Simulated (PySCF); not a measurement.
# C₈H₁₁OSe+: vibronic structure

Wanted: vibronic structure for C₈H₁₁OSe+ (`C=CC[Se@+](C)CC#CC=O`).

Computed with PySCF 2.14.0 and routines of our own; the level stands in each step. Atoms count from 0.

## 1. The system as given

21 atoms, charge 1, multiplicity 1; geometry from: GFN2-xTB.

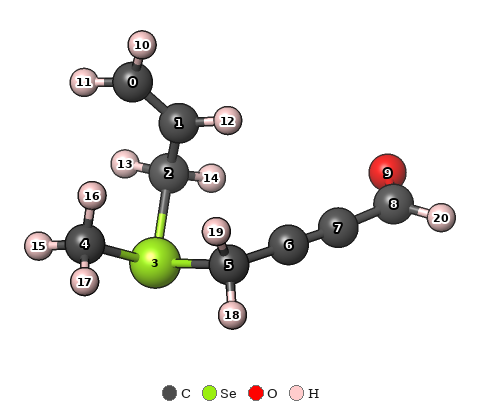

The starting geometry (carbon dark grey, selenium green, oxygen red, hydrogen pink).

## 2. Vibronic structure: TDDFT CAM-B3LYP/6-31G*

The job: settings as JSON, then the geometry in Å.

```
{"job": {"kind": "vib", "xc": "CAM-B3LYP", "basis": "6-31G*", "tda": false}, "charge": 1, "multiplicity": 1}
C     -2.489981     0.825908     0.787826
C     -1.215026     0.872758     0.430562
C     -0.748014     0.604603    -0.952036
Se     0.027863    -1.218987    -1.158571
C     -1.428007    -2.268494    -0.433855
C      1.219911    -1.239800     0.440035
C      2.017919    -0.046858     0.466498
C      2.677461     0.962143     0.488931
C      3.367235     2.225083     0.432742
O      2.951716     3.153927    -0.198832
H     -2.801714     1.067450     1.789093
H     -3.275439     0.589597     0.087707
H     -0.451879     1.150927     1.144331
H     -1.560104     0.643641    -1.681455
H      0.055142     1.281139    -1.253127
H     -2.151202    -2.446478    -1.228334
H     -1.896013    -1.721068     0.385840
H     -1.036427    -3.224527    -0.090586
H      1.846136    -2.132485     0.354576
H      0.580426    -1.308080     1.324636
H      4.301075     2.246543     1.018249
```

Method: TDDFT CAM-B3LYP/6-31G* vertical-gradient vibronic structure (displaced harmonic oscillators, Condon), gas phase.

Command:

```console
> OMP_NUM_THREADS=1 python excited_run.py task.json out
```

The driver reads the jobs from task.json and runs them one after another.

Log:

```text
final grid: 81144 points
cycle   1  E = -2787.2681691572  dE =  1.052e+00  |g| = 9.205e-01  |ddm| = 4.571e+00
cycle   2  E = -2786.9042140209  dE =  3.640e-01  |g| = 1.647e+00  |ddm| = 3.265e+00
cycle   3  E = -2787.4629840160  dE = -5.588e-01  |g| = 1.484e-01  |ddm| = 2.439e+00
cycle   4  E = -2787.4674485057  dE = -4.464e-03  |g| = 8.559e-02  |ddm| = 2.552e-01
cycle   5  E = -2787.4689909129  dE = -1.542e-03  |g| = 1.458e-02  |ddm| = 9.621e-02
cycle   6  E = -2787.4690446407  dE = -5.373e-05  |g| = 6.955e-03  |ddm| = 2.310e-02
cycle   7  E = -2787.4690585984  dE = -1.396e-05  |g| = 2.394e-03  |ddm| = 1.221e-02
cycle   8  E = -2787.4690604342  dE = -1.836e-06  |g| = 7.885e-04  |ddm| = 4.128e-03
cycle   9  E = -2787.4690606724  dE = -2.382e-07  |g| = 2.548e-04  |ddm| = 1.477e-03
cycle  10  E = -2787.4690607035  dE = -3.107e-08  |g| = 1.799e-04  |ddm| = 5.205e-04
cycle  11  E = -2787.4690607135  dE = -1.006e-08  |g| = 8.072e-05  |ddm| = 2.255e-04
cycle  12  E = -2787.4690607168  dE = -3.225e-09  |g| = 2.272e-05  |ddm| = 1.751e-04
cycle  13  E = -2787.4690607170  dE = -2.779e-10  |g| = 7.456e-06  |ddm| = 5.061e-05
converged SCF energy = -2787.4690607170

Singlet excitations (eV, f): 3.789 (0.0001)  5.216 (0.0052)  5.610 (0.0325)  5.927 (0.0485)  6.084 (0.0652)  6.176 (0.0172)

State S1  3.7891 eV  f = 0.00012  H->L+2 0.32, H->L 0.31, H->L+1 0.27
  relaxed dipole 3.484 D, largest gradient of the excitation energy 0.1425 Eh/bohr
  mode    cm-1        S   lambda/meV  Raman
   45   1748.5    1.4594     316.4   1.000
    4     68.3    4.2837      36.3   0.004
   38   1320.7    0.1972      32.3   0.077
   22    791.3    0.2666      26.2   0.037
   46   2318.5    0.0765      22.0   0.092
   35   1182.0    0.1138      16.7   0.036
   32   1131.2    0.0959      13.5   0.028
    3     57.0    0.8620       6.1   0.001
   23    814.4    0.0340       3.4   0.005
   19    589.6    0.0408       3.0   0.003
    6    121.7    0.1482       2.2   0.000
   21    770.7    0.0226       2.2   0.003
  reorganisation energy 0.4927 eV, total S 7.987, 0-0 3.2964 eV
  absorption maximum 3.772 eV, width 0.610 eV

State S4  5.9275 eV  f = 0.04853  H-2->L+1 0.28, H->L 0.18, H-1->L 0.12
  relaxed dipole 2.609 D, largest gradient of the excitation energy 0.1071 Eh/bohr
  mode    cm-1        S   lambda/meV  Raman
    4     68.3   85.8348     726.6   0.130
    3     57.0   40.2687     284.8   0.043
   17    560.4    3.2967     229.1   0.337
   14    335.5    4.6051     191.6   0.169
   46   2318.5    0.5714     164.3   1.000
    6    121.7    7.8103     117.9   0.038
   13    313.3    2.6559     103.2   0.085
   19    589.6    0.9138      66.8   0.103
   10    191.2    1.1071      26.2   0.013
   31   1056.4    0.1798      23.6   0.065
   35   1182.0    0.1566      23.0   0.071
    9    185.3    0.6426      14.8   0.007
  reorganisation energy 2.0757 eV, total S 150.253, 0-0 3.8517 eV

State S5  6.0845 eV  f = 0.06520  H-1->L 0.66
  relaxed dipole 8.347 D, largest gradient of the excitation energy 0.0827 Eh/bohr
  mode    cm-1        S   lambda/meV  Raman
   14    335.5    8.3881     348.9   0.651
   17    560.4    4.0096     278.6   0.869
    8    177.9    6.6046     145.7   0.144
   13    313.3    3.3063     128.4   0.224
   44   1674.8    0.5167     107.3   1.000
   10    191.2    2.3652      56.1   0.060
   19    589.6    0.6928      50.6   0.166
   46   2318.5    0.0937      26.9   0.347
    7    150.3    1.1673      21.8   0.018
   23    814.4    0.2104      21.2   0.096
    3     57.0    2.9965      21.2   0.007
   16    475.9    0.2943      17.4   0.046
  reorganisation energy 1.3468 eV, total S 33.098, 0-0 4.7377 eV

State T1  3.1587 eV  f = 0.00000  H->L+2 0.32, H->L 0.29, H->L+1 0.27
  relaxed dipole 3.357 D, largest gradient of the excitation energy 0.1469 Eh/bohr
  mode    cm-1        S   lambda/meV  Raman
   45   1748.5    1.6041     347.8   1.000
   38   1320.7    0.2235      36.6   0.079
    4     68.3    3.3454      28.3   0.003
   22    791.3    0.2142      21.0   0.027
   46   2318.5    0.0590      17.0   0.065
   35   1182.0    0.1015      14.9   0.029
   32   1131.2    0.0891      12.5   0.023
   19    589.6    0.0696       5.1   0.005
    3     57.0    0.5388       3.8   0.000
   47   2827.5    0.0082       2.9   0.013
    6    121.7    0.1872       2.8   0.001
   23    814.4    0.0279       2.8   0.004
  reorganisation energy 0.5074 eV, total S 6.836, 0-0 2.6513 eV
  absorption maximum 3.119 eV, width 0.588 eV
```

Run time: 1.9 min. Hardware: 1 thread of Arm Neoverse V1, shared host.

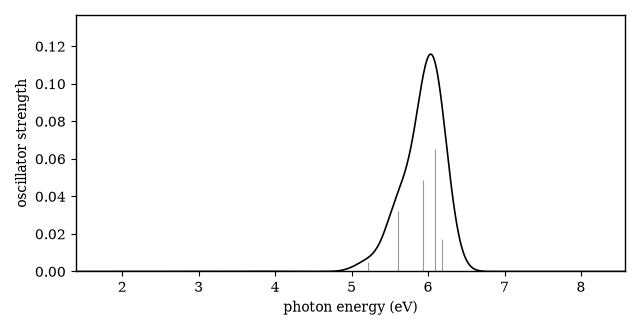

Absorption lines of the singlets. Lines are broadened to a width of 0.40 eV (Gaussian).

## 3. Vibronic structure (C8H11OSe): LDA/def2-SV(P)

The job, as its differences from that of step 2:

```diff
@@ -1,2 +1,2 @@
-{"job": {"kind": "vib", "xc": "CAM-B3LYP", "basis": "6-31G*", "tda": false}, "charge": 1, "multiplicity": 1}
+{"job": {"kind": "vib", "xc": "LDA", "basis": "def2-SV(P)", "tda": true, "temperature": 600, "nbright": 1, "scf": {"max_cycle": 51}, "maxiter": 30}, "charge": 0, "multiplicity": 1}
 C     -2.489981     0.825908     0.787826
```

With the program's defaults for keys left out, this is: LDA/def2-SV(P).

Log:

```text
RuntimeError: Electron number 101 and spin 0 are not consistent
Note mol.spin = 2S = Nalpha - Nbeta, not 2S+1
```

Run time: 0.04 s. Hardware: 1 thread of Arm Neoverse V1, shared host.

Diagnosis: Charge and multiplicity don't fit the number of electrons: an even count needs an odd multiplicity, and the reverse. Cure: mend the charge or the multiplicity.

## 4. Results

```
                                                                                        quantity                               value
S1: vertical, reorganisation, 0-0, total S (step 2, TDDFT CAM-B3LYP/6-31G*, modes from GFN2-xTB)            3.79, 0.49, 3.30 eV; 8.0
S4: vertical, reorganisation, 0-0, total S (step 2, TDDFT CAM-B3LYP/6-31G*, modes from GFN2-xTB)          5.93, 2.08, 3.85 eV; 150.3
S5: vertical, reorganisation, 0-0, total S (step 2, TDDFT CAM-B3LYP/6-31G*, modes from GFN2-xTB)           6.08, 1.35, 4.74 eV; 33.1
                                                                                            runs  1 failed, 0 ended on unsound input
```

**Reading.** Steps that list no spin-orbit terms leave them out, which matters at and beside the heavy atoms. In step 2 the harmonic model is doubtful. Where the total S runs above about 15, the geometry moves far on excitation and the harmonic model is stretched, so its 0-0 value is in doubt. The vibronic model keeps the ground-state modes (from xTB) and shifts them along the gradient alone, so it can miss much of the relaxation that a full optimisation finds.
